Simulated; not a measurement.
# Hybrid functionals on random alloy of the zinc-blende GaP-InP line, x = 0.75 (64 atoms), part 2 of 4

Aim: see how levels and forces of random alloy of the zinc-blende GaP-InP line, x = 0.75 (64 atoms) change from semilocal to hybrid functionals, and at what cost.

Kohn-Sham DFT, PBE, PAW (set soft_2), plane waves.

The cell: 8 Ga, 32 P and 24 In. The host structure and its lattice constant were typed by rule, without a check against the phase diagram. The Brillouin zone is sampled at Γ only, in a cell whose shortest periodic width is 12 Å.

So far. Step 2 (Plane-wave single point): The r.m.s. force component of 0.47 eV/Å and the pressure of 0.79 GPa set the scale for the differences below.

## 3. Functional HSE06

HSE06 mixes in a quarter of exact exchange at short range, which counters self-interaction, at a higher cost.

This step: Kohn-Sham DFT, HSE06, PAW (set soft_2), plane waves.

input.yaml

```yaml
crystal:
  lattice:
    - [11.695, 0.0, 0.0]
    - [0.0, 11.695, 0.0]
    - [0.0, 0.0, 11.695]
  atoms:
    [... the 64 atom lines of step 2 ...]
kpoints:
  mp_grid: { grid: [1, 1, 1] }
hamiltonian:
  xc: hse06
scf:
  occupations: { method: fixed }
output:
  forces: true
  stress: true
  populations: true
  dos:
    method: { smearing: { sigma: 0.08 } }
    de: 0.1
    projected: { site_lists: { Ga: [Ga], In: [In], P: [P] } }
  eigenvalues: true
```

The run is started by

```console
$ dft run input.yaml --threads 4 --pin off --max-ram 8192MiB --backend cpu --events-out ev --progress --plain --runs-dir out
```

Log:

```text
Warning: output.stress: scf.convergence.dr2_threshold = 1e-7 eV (the SCF's general default) is looser than the 1.6e-9 eV advised for a printed stress (1e-10 eV for each atom of the cell: 64, of which 16 are counted). What an SCF threshold leaves in a stress goes as its square root, and in the free energy as the threshold itself, and one threshold admits the most on a small cell: [...]
Warning: output.stress: scf.exx.energy_threshold = 1e-6 eV is looser than the 1.6e-7 eV advised for a stress under a hybrid functional (1e-8 eV for each atom of the cell: 64, of which 16 are counted). Every SCF of the exchange loop can meet its threshold on dr2 while the loop round them stops early: [...]
exact exchange: scf.exx.singularity resolves to wigner_seitz, which cuts the screened interaction at the faces of the exchange supercell's Wigner-Seitz cell, so that each pair interacts once, at the shortest of its separations (the periodic images that this leaves out come, [...]
[...]
davidson cushion auto → on  (no smearing: the cushion is to keep the highest requested band from converging to the state above it; pin scf.eigensolver.cushion to override)
Crystal: 64 atoms, lattice volume = 1599.561 Å³
Basis set: ecut = 420 eV, 31343 PW (Γ), exchange–correlation on 160×160×160 points (8 copies of the dense FFT grid, shifted against one another)
Bands: 352, of which v1, the nominal top of the filled ones, is band 288 counted from 1 (287 counted from 0)
Symmetry: 1 space group operations
[...]
k-points: 1
[...]
SCF iter   1: F=—  HF=-188805.105174 eV  |F-HF|=—  |Δ(HF+E_count)|=         —  Δρ=1.40e-3  dr2=2.65e-2  ethr=1.77e-3  ⟨swp⟩=13.0  Hψ=1802  notcnv=0
[...]
iter 6 solved again at ethr=2.72e-9 eV; its pass at ethr=7.36e-8 eV (dr2=1.57e-5 eV) is discarded
SCF iter   6: F=-188805.150842 eV  HF=-188805.150837 eV  |F-HF|=4.69e-6  |Δ(HF+E_count)|=   1.09e-5  Δρ=2.96e-5  dr2=1.56e-5  ethr=2.72e-9  ⟨swp⟩=5.0  Hψ=2079  notcnv=0
SCF 1 stopped early in 6 iterations: F = -188805.150842 eV  dr2 = 1.56e-5
[...]
Exchange kernel: α = 0.2500, screened, ω = 0.2079 Å⁻¹, Wigner–Seitz truncation, v(0) = 970.8172 eV·Å³, q-mesh 1×1×1, nearest image of the exchange supercell L = 11.70 Å, pair-density grid 54×54×54, without the augmentation charges, whose exchange is taken in its separable form (sized by the pseudopotential files, [...]
Frozen-core exchange: fock
SCF iter   1: F=—  HF=-188921.983484 eV  |F-HF|=—  |Δ(HF+E_count)|=         —  Δρ=7.50e-3  dr2=4.24e-1  ethr=2.71e-8  ⟨swp⟩=11.0  Hψ=2933  notcnv=0
[...]
SCF iter   7: F=—  HF=-188922.023258 eV  |F-HF|=—  |Δ(HF+E_count)|=   3.85e-3  Δρ=1.29e-4  dr2=1.54e-4  ethr=9.99e-9  ⟨swp⟩=7.0  Hψ=1578  notcnv=0
SCF iter   8: F=-188922.023183 eV  HF=-188922.023187 eV  |F-HF|=4.20e-6  |Δ(HF+E_count)|=   7.03e-5  Δρ=2.08e-5  dr2=1.14e-5  ethr=9.99e-9  ⟨swp⟩=4.0  Hψ=1038  notcnv=0
SCF 2 stopped early in 8 iterations: F = -188922.023183 eV  dr2 = 1.14e-5
  Residual-converged pass: ⟨swp⟩=4.0  Hψ=1014  notcnv=0  max |occ|·‖R‖ = 5.6e-6 eV (tolerance 6.7e-6 eV)  dr2=1.15e-5  dr2_onsite=1.05e-7  max |Δocc| = 0.0e0
hybrid outer 1: dexx = +2.269e-1 eV, tail = 3.60e-4 eV
[...]
Frozen-core exchange: fock
SCF iter   1: F=—  HF=-188922.017494 eV  |F-HF|=—  |Δ(HF+E_count)|=         —  Δρ=4.71e-5  dr2=4.17e-5  ethr=3.13e-7  ⟨swp⟩=4.0  Hψ=872  notcnv=0
[...]
SCF iter   6: F=—  HF=-188922.017499 eV  |F-HF|=—  |Δ(HF+E_count)|=   6.23e-9  Δρ=1.30e-6  dr2=3.56e-7  ethr=2.77e-11  ⟨swp⟩=6.0  Hψ=1070  notcnv=0
SCF iter   7: F=-188922.017499 eV  HF=-188922.017499 eV  |F-HF|=8.50e-9  |Δ(HF+E_count)|=   6.80e-8  Δρ=3.10e-7  dr2=1.14e-8  ethr=2.77e-11  ⟨swp⟩=5.0  Hψ=863  notcnv=0
SCF 3 converged in 7 iterations: F = -188922.017499 eV  dr2 = 1.14e-8
[...]
hybrid outer 2: dexx = +1.220e-5 eV, tail = 1.23e-7 eV, Δε = 3.10e-3 eV (about 7.37e-5 eV left of the loop's levels), ΔF = 3.93e-3 eV/Å (tail 4.07e-4)
[...]
Frozen-core exchange: fock
SCF iter   1: F=—  HF=-188922.017498 eV  |F-HF|=—  |Δ(HF+E_count)|=         —  Δρ=6.78e-7  dr2=1.82e-8  ethr=1.07e-10  ⟨swp⟩=10.0  Hψ=996  notcnv=0
[...]
SCF iter   2: F=-188922.017498 eV  HF=-188922.017498 eV  |F-HF|=1.25e-9  |Δ(HF+E_count)|=   2.91e-9  Δρ=2.12e-7  dr2=2.23e-9  ethr=2.89e-12  ⟨swp⟩=5.0  Hψ=1111  notcnv=0
SCF 4 converged in 2 iterations: F = -188922.017498 eV  dr2 = 2.23e-9
[...]
hybrid SCF converged: 3 outer / 17 inner (+6 warm-up), last move |dexx| = 3.38e-9 eV, tail = 4.69e-9 eV
Stability not checked: this state was not tested for a lower state beside it, because the functional holds exact exchange (a hybrid, or Hartree-Fock), whose exchange loop this test does not read (fock_operator; see scf.lower_state_search)
Free energy (F): -188922.017498 eV
Frozen-core exchange: fock
[...]
Internal energy: -188922.017498 eV  (E = F + TS)
E sigma→0 (E₀):  -188922.017498 eV
Fermi energy:    6.122056 eV
[...]
Σ components = -188922.017498   (vs F -188922.017498, Δ=-2.91e-11)
--- Forces (eV/Å), atoms counted from 1 ---
  atom   1  Ga    -0.25713390     0.16896330    -0.05798603
  atom   2  P      0.41661405    -0.28079644    -0.99324113
  atom   3  In    -0.39616966     0.25021414    -0.31770820
  atom   4  P      0.02566429    -0.12805312     0.49328580
[...]
atom  64  P      0.66640943     0.55719950    -0.68205488
  max |Σ_I F_I| component: 7.78e-6 eV/Å
--- Stress (GPa, compression-positive) ---
       -1.125375       0.085146      -0.019139
        0.085146      -1.063555       0.117836
       -0.019139       0.117836      -1.057356
  P = ⅓ Tr σ = -1.0821 GPa (-10.821 kbar)
--- Band table (eV) ---
[...]
--- Löwdin populations: 64 sites ---
  site symbol       q [e]
     0     Ga     12.8382
     1      P      5.2137
     2     In     12.6365
[...]
63      P      5.2700
  spilling = 0.002474 (of n_electrons = 576.000000)
```

Elapsed: 3.7 min, on 4 threads of INTEL XEON PLATINUM 8581C at 2.30GHz (Emerald Rapids), shared host; peak memory 4.7 GiB.

The program notes that the exchange threshold is loose for the stress and the SCF threshold is loose for the stress.

Forces differ from the reference by 18 meV/Å r.m.s., 3.8 % of their size; the pressure by -1.9 GPa and the gap by +0.83 eV. It took 3.7 min and 23 cycles; the reference's time can't be set against it, since the two runs asked for unlike analyses.

Read from the output:

| Quantity | Value |
| --- | --- |
| free energy | -188922.0175 eV |
| free energy per atom | -2951.9065 eV/atom |
| SCF cycles | 23 |
| pressure | -1.082 GPa |
| r.m.s. force component | 0.4875 eV/Å |
| longest force | 1.667 eV/Å |
| Fermi energy | 6.122 eV |
| gap (highest filled to lowest empty level) | 1.399 eV |
| spilling of the projection | 0.002474 |

Length of the force by element:

```csv
element,coordination,atoms,mean length of the force (eV/Å),spread,least,most
Ga,all,8,0.204,0.110,0.0483,0.354
In,all,24,0.345,0.175,0.0931,0.812
P,all,32,1.06,0.429,0.200,1.67
```

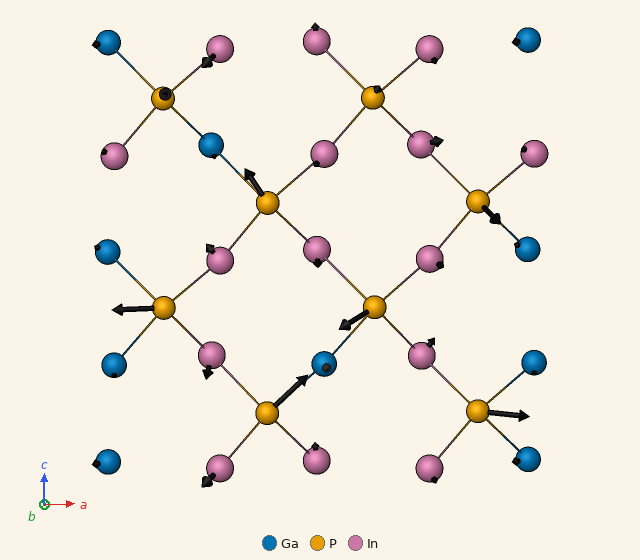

Forces as arrows; the longest in the cell is 1.67 eV/Å. Drawn is a slice 5 Å thick, seen along the normal of the ac plane. Bonds to atoms that aren't drawn are left out.

Löwdin charges by element (they lack the spilled electrons, 0.022 e an atom on average):

```csv
element,coordination,atoms,mean charge (e),spread,least,most
Ga,all,8,0.162,0.0017,0.160,0.165
In,all,24,0.364,0.0019,0.359,0.367
P,all,32,-0.269,0.0425,-0.327,-0.206
```

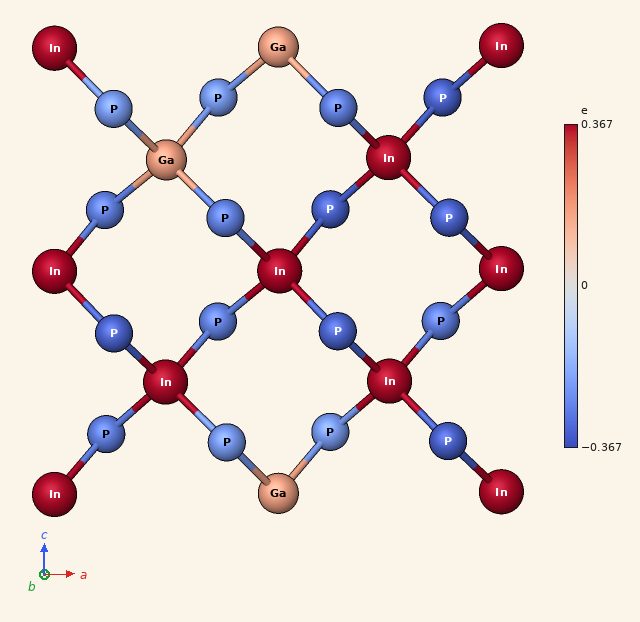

Atoms coloured by Löwdin charge. Drawn is a slice 5 Å thick, seen along the normal of the ac plane.

Charge against the make-up of the first shell:

```csv
In neighbours of P,atoms,mean charge (e)
2,10,-0.215
3,12,-0.27
4,10,-0.322
```

States in the cell by windows of 1 eV, zero at the Fermi level; the larger projections on atomic orbitals stand beside the total:

```csv
from (eV),to (eV),total,P p,In p,In s,Ga p,P s,Ga s
-10,-9,1.8,0.0,0.4,0.0,0.1,1.2,0.0
-9,-7,0.0,0.0,0.0,0.0,0.0,0.0,0.0
-7,-6,25.4,12.1,1.2,7.3,0.4,0.2,4.0
-6,-5,24.5,11.5,1.8,6.1,0.6,2.4,1.9
-5,-4,0.1,0.1,0.0,0.0,0.0,0.0,0.0
-4,-3,51.3,30.3,10.6,3.2,3.3,2.3,1.0
-3,-2,20.7,13.6,4.4,0.3,2.1,0.1,0.1
-2,-1,59.7,45.5,9.5,0.0,3.8,0.0,0.0
-1,0,8.4,7.0,0.9,0.0,0.3,0.0,0.0
0,1,1.9,1.7,0.1,0.0,0.0,0.0,0.0
1,2,3.9,0.3,0.3,1.1,0.1,1.3,0.7
2,3,19.2,3.3,4.4,2.4,1.5,3.2,2.2
3,4,41.0,8.2,10.3,7.8,4.2,4.9,1.7
4,5,13.5,2.7,4.5,1.5,2.1,1.0,0.1
```

The curve was stored every 0.10 eV, coarse against its broadening of 0.08 eV, so these counts are rough.

With fixed occupations the program's Fermi level is the highest filled level; weight inside the gap is the broadening of levels at its edges.

Between -18 and -10 eV lie 382 more states.

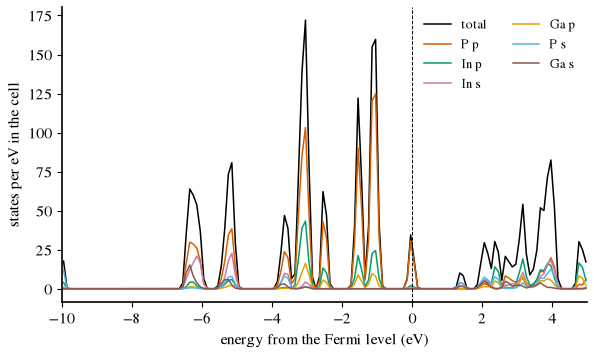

Total and projected density of states, with the broadening of the input.

The levels nearest the highest filled one (over half full), pooled over k-points and spins:

```csv
level less the highest filled one (eV),occupation
-1.02,2
-1.00,2
-1.00,2
-0.0331,2
-0.0292,2
0,2
1.40,0
1.97,0
2.07,0
2.09,0
2.20,0
2.36,0
```

## 4. Functional r2SCAN (500 eV)

The meta-GGA r2SCAN uses the kinetic energy density as well as the density and its gradient. Besides, the cutoff goes from 420 to 500 eV.

This step: Kohn-Sham DFT, r2SCAN, PAW (set soft_2), plane waves.

Edit input.yaml of step 3 so:

```diff
@@ -10,3 +10,3 @@
 hamiltonian:
-  xc: hse06
+  xc: r2scan
 scf:
```

Log:

```text
[...]
Crystal: 64 atoms, lattice volume = 1599.561 Å³
Basis set: ecut = 500 eV, 40651 PW (Γ), exchange–correlation on 360×360×360 points (64 copies of the dense FFT grid, shifted against one another)
Bands: 352, of which v1, the nominal top of the filled ones, is band 288 counted from 1 (287 counted from 0)
Symmetry: 1 space group operations
[...]
k-points: 1
[...]
SCF iter   1: F=—  HF=-189317.579055 eV  |F-HF|=—  |Δ(HF+E_count)|=         —  Δρ=7.40e-3  dr2=4.46e-1  dr2_τ=3.33e-1  ethr=1.77e-3  ⟨swp⟩=5.0  Hψ=1317  notcnv=0  defer=59
[...]
SCF iter   8: F=—  HF=-189317.925346 eV  |F-HF|=—  |Δ(HF+E_count)|=   4.76e-7  Δρ=2.07e-6  dr2=1.78e-7  dr2_τ=4.56e-9  ethr=1.88e-10  ⟨swp⟩=2.0  Hψ=581  notcnv=0  defer=62
SCF iter   9: F=-189317.925346 eV  HF=-189317.925346 eV  |F-HF|=1.90e-8  |Δ(HF+E_count)|=   5.41e-9  Δρ=7.84e-7  dr2=2.52e-8  dr2_τ=2.22e-10  ethr=1.74e-11  ⟨swp⟩=22.0  Hψ=2423  notcnv=0
SCF 1 converged in 9 iterations: F = -189317.925346 eV  dr2 = 2.52e-8
[...]
SCF converged after 9 iterations
Free energy (F): -189317.925346 eV
[...]
Internal energy: -189317.925346 eV  (E = F + TS)
E sigma→0 (E₀):  -189317.925346 eV
Fermi energy:    6.373828 eV
[...]
Σ components = -189317.925346   (vs F -189317.925346, Δ=0.00e0)
--- Forces (eV/Å), atoms counted from 1 ---
  atom   1  Ga    -0.23974420     0.16407765    -0.05682845
  atom   2  P      0.40777029    -0.27828719    -1.03210472
  atom   3  In    -0.38587206     0.24408050    -0.31351071
  atom   4  P      0.02613236    -0.12660170     0.48183768
[...]
atom  64  P      0.67711193     0.57300444    -0.69599623
  max |Σ_I F_I| component: 5.15e-6 eV/Å
--- Stress (GPa, compression-positive) ---
       -1.038996       0.084145      -0.016161
        0.084145      -0.975990       0.116779
       -0.016161       0.116779      -0.970173
  P = ⅓ Tr σ = -0.9951 GPa (-9.951 kbar)
--- Band table (eV) ---
[...]
--- Löwdin populations: 64 sites ---
  site symbol       q [e]
     0     Ga     12.8629
     1      P      5.1987
     2     In     12.6397
[...]
63      P      5.2603
  spilling = 0.002550 (of n_electrons = 576.000000)
```

Wall time 30 s (4 threads); peak memory 4.4 GiB.

Forces differ from the reference by 23 meV/Å r.m.s., 4.9 % of their size; the pressure by -1.8 GPa and the gap by +0.44 eV. It took 30 s and 9 cycles; the reference's time can't be set against it, since the two runs asked for unlike analyses.

## 5. Functional LDA

LDA has no gradient correction and tends to overbind.

This step: Kohn-Sham DFT, LDA, PAW (set soft_2), plane waves.

Edit input.yaml of step 4 so:

```diff
@@ -10,3 +10,3 @@
 hamiltonian:
-  xc: r2scan
+  xc: lda
 scf:
```

Log:

```text
[...]
Crystal: 64 atoms, lattice volume = 1599.561 Å³
Basis set: ecut = 420 eV, 31343 PW (Γ)
Bands: 352, of which v1, the nominal top of the filled ones, is band 288 counted from 1 (287 counted from 0)
Symmetry: 1 space group operations
[...]
k-points: 1
[...]
SCF iter   1: F=—  HF=-183866.389721 eV  |F-HF|=—  |Δ(HF+E_count)|=         —  Δρ=6.33e-3  dr2=5.07e-1  ethr=1.77e-3  ⟨swp⟩=6.0  Hψ=1318  notcnv=0  defer=61
[...]
SCF iter   8: F=—  HF=-183866.198034 eV  |F-HF|=—  |Δ(HF+E_count)|=   2.20e-7  Δρ=1.90e-6  dr2=1.99e-7  ethr=1.74e-10  ⟨swp⟩=3.0  Hψ=652  notcnv=0  defer=62
SCF iter   9: F=-183866.198034 eV  HF=-183866.198034 eV  |F-HF|=1.69e-9  |Δ(HF+E_count)|=   5.70e-9  Δρ=5.72e-7  dr2=9.07e-9  ethr=1.74e-11  ⟨swp⟩=21.0  Hψ=2443  notcnv=0
SCF 1 converged in 9 iterations: F = -183866.198034 eV  dr2 = 9.07e-9
[...]
SCF converged after 9 iterations
Free energy (F): -183866.198034 eV
[...]
Internal energy: -183866.198034 eV  (E = F + TS)
E sigma→0 (E₀):  -183866.198034 eV
Fermi energy:    6.314658 eV
[...]
Σ components = -183866.198034   (vs F -183866.198034, Δ=0.00e0)
--- Forces (eV/Å), atoms counted from 1 ---
  atom   1  Ga    -0.22995047     0.15199236    -0.04943385
  atom   2  P      0.37136664    -0.25737125    -0.88224925
  atom   3  In    -0.36325947     0.23002841    -0.28989824
  atom   4  P      0.02602389    -0.11427380     0.44573245
[...]
atom  64  P      0.58807064     0.49494723    -0.60727740
  max |Σ_I F_I| component: 1.98e-5 eV/Å
--- Stress (GPa, compression-positive) ---
       -3.598314       0.070973      -0.007981
        0.070973      -3.544860       0.101526
       -0.007981       0.101526      -3.539853
  P = ⅓ Tr σ = -3.5610 GPa (-35.610 kbar)
--- Band table (eV) ---
[...]
--- Löwdin populations: 64 sites ---
  site symbol       q [e]
     0     Ga     12.9323
     1      P      5.1210
     2     In     12.7346
[...]
63      P      5.1763
  spilling = 0.002309 (of n_electrons = 576.000000)
```

Run time: 11 s. Hardware: 4 threads; peak memory 1.8 GiB.

Forces differ from the reference by 36 meV/Å r.m.s., 7.7 % of their size; the pressure by -4.4 GPa and the gap by -0.23 eV.

## 6. Functional PBE0

PBE0 mixes in a quarter of exact exchange at all ranges.

This step: Kohn-Sham DFT, PBE0, PAW (set soft_2), plane waves.

Edit input.yaml of step 5 so:

```diff
@@ -10,3 +10,3 @@
 hamiltonian:
-  xc: lda
+  xc: pbe0
 scf:
```

Log:

```text
[...]
Crystal: 64 atoms, lattice volume = 1599.561 Å³
Basis set: ecut = 420 eV, 31343 PW (Γ), exchange–correlation on 160×160×160 points (8 copies of the dense FFT grid, shifted against one another)
Bands: 352, of which v1, the nominal top of the filled ones, is band 288 counted from 1 (287 counted from 0)
Symmetry: 1 space group operations
[...]
k-points: 1
[...]
SCF iter   1: F=—  HF=-188805.115059 eV  |F-HF|=—  |Δ(HF+E_count)|=         —  Δρ=1.41e-3  dr2=2.69e-2  ethr=1.77e-3  ⟨swp⟩=13.0  Hψ=1801  notcnv=0
[...]
SCF iter   6: F=-188805.160665 eV  HF=-188805.160660 eV  |F-HF|=5.56e-6  |Δ(HF+E_count)|=   1.39e-5  Δρ=2.98e-5  dr2=1.54e-5  ethr=2.66e-9  ⟨swp⟩=5.0  Hψ=2085  notcnv=0
SCF 1 stopped early in 6 iterations: F = -188805.160665 eV  dr2 = 1.54e-5
[...]
Frozen-core exchange: fock
SCF iter   1: F=—  HF=-188911.109599 eV  |F-HF|=—  |Δ(HF+E_count)|=         —  Δρ=7.01e-3  dr2=3.65e-1  ethr=2.67e-8  ⟨swp⟩=11.0  Hψ=2935  notcnv=0
[...]
SCF iter   7: F=—  HF=-188911.268078 eV  |F-HF|=—  |Δ(HF+E_count)|=   7.19e-4  Δρ=4.41e-5  dr2=3.91e-4  ethr=2.67e-8  ⟨swp⟩=6.0  Hψ=1125  notcnv=0
SCF iter   8: F=-188911.268004 eV  HF=-188911.268016 eV  |F-HF|=1.23e-5  |Δ(HF+E_count)|=   6.16e-5  Δρ=1.03e-5  dr2=6.56e-5  ethr=2.67e-8  ⟨swp⟩=6.0  Hψ=911  notcnv=0
SCF 2 stopped early in 8 iterations: F = -188911.268004 eV  dr2 = 6.56e-5
[...]
hybrid outer 1: dexx = +3.326e-1 eV, tail = 4.64e-4 eV
Frozen-core exchange: fock
SCF iter   1: F=—  HF=-188911.262670 eV  |F-HF|=—  |Δ(HF+E_count)|=         —  Δρ=4.09e-5  dr2=4.59e-5  ethr=4.03e-7  ⟨swp⟩=4.0  Hψ=866  notcnv=0
[...]
SCF iter   6: F=—  HF=-188911.262685 eV  |F-HF|=—  |Δ(HF+E_count)|=   6.69e-8  Δρ=6.18e-7  dr2=5.71e-8  ethr=2.34e-11  ⟨swp⟩=5.0  Hψ=986  notcnv=0
SCF iter   7: F=-188911.262685 eV  HF=-188911.262685 eV  |F-HF|=9.31e-10  |Δ(HF+E_count)|=   9.66e-9  Δρ=2.63e-7  dr2=1.07e-8  ethr=7.90e-12  ⟨swp⟩=5.0  Hψ=847  notcnv=0
SCF 3 converged in 7 iterations: F = -188911.262685 eV  dr2 = 1.07e-8
[...]
Frozen-core exchange: fock
SCF iter   1: F=—  HF=-188911.262685 eV  |F-HF|=—  |Δ(HF+E_count)|=         —  Δρ=8.50e-7  dr2=1.84e-8  ethr=1.15e-10  ⟨swp⟩=10.0  Hψ=978  notcnv=0
[...]
SCF iter   2: F=-188911.262685 eV  HF=-188911.262685 eV  |F-HF|=8.15e-10  |Δ(HF+E_count)|=   3.11e-9  Δρ=2.14e-7  dr2=2.65e-9  ethr=2.74e-12  ⟨swp⟩=5.0  Hψ=1119  notcnv=0
SCF 4 converged in 2 iterations: F = -188911.262685 eV  dr2 = 2.65e-9
[...]
Free energy (F): -188911.262685 eV
Frozen-core exchange: fock
[...]
Internal energy: -188911.262685 eV  (E = F + TS)
E sigma→0 (E₀):  -188911.262685 eV
Fermi energy:    5.768679 eV
[...]
Σ components = -188911.262685   (vs F -188911.262685, Δ=0.00e0)
--- Forces (eV/Å), atoms counted from 1 ---
  atom   1  Ga    -0.25725432     0.16965456    -0.05814482
  atom   2  P      0.41852226    -0.28212031    -0.99868355
  atom   3  In    -0.39806591     0.25157983    -0.31896671
  atom   4  P      0.02605863    -0.12909609     0.49607964
[...]
atom  64  P      0.67088149     0.55972058    -0.68617457
  max |Σ_I F_I| component: 3.25e-5 eV/Å
--- Stress (GPa, compression-positive) ---
       -1.351071       0.085164      -0.018799
        0.085164      -1.288895       0.117857
       -0.018799       0.117857      -1.282654
  P = ⅓ Tr σ = -1.3075 GPa (-13.075 kbar)
--- Band table (eV) ---
[...]
--- Löwdin populations: 64 sites ---
  site symbol       q [e]
     0     Ga     12.8375
     1      P      5.2149
     2     In     12.6346
[...]
63      P      5.2717
  spilling = 0.002465 (of n_electrons = 576.000000)
```

Wall time 3.7 min (4 threads); peak memory 4.7 GiB.

Forces differ from the reference by 20 meV/Å r.m.s., 4.4 % of their size; the pressure by -2.1 GPa and the gap by +1.5 eV. It took 3.7 min and 23 cycles; the reference's time can't be set against it, since the two runs asked for unlike analyses.

(Continued in part 3 of 4.)

[Logs are printed without paths, hosts, clocks, repeated set-up lines and the standing remarks that a program may print on its own settings, such as how far it seeks lower states.]

[Hosts, paths, dates, database ids (printed as entryN), source tags and the programs' standing remarks are cut or masked in the printed files.]
